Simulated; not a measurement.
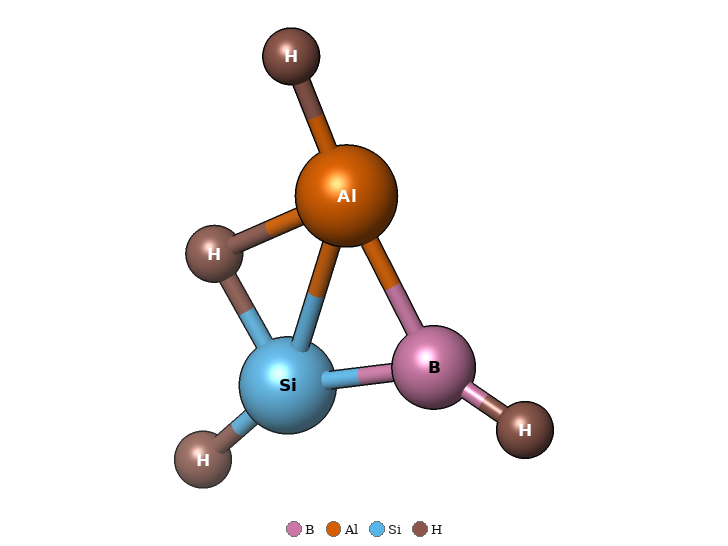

Computed geometry: PBE0-D4/def2-TZVP optimisation. No frequency run is at hand to confirm it as a minimum. Method: RKS r2SCAN-D4/def2-TZVPP.

Question: What is the dispersion correction?

Answer: −2.8 kJ/mol.

Run time: the r2SCAN-D4/def2-TZVPP run behind this (7 atoms in its input) took 3.5 s (wall time) on 2 threads of Arm Neoverse V2. The host was shared, and the program was a development build.
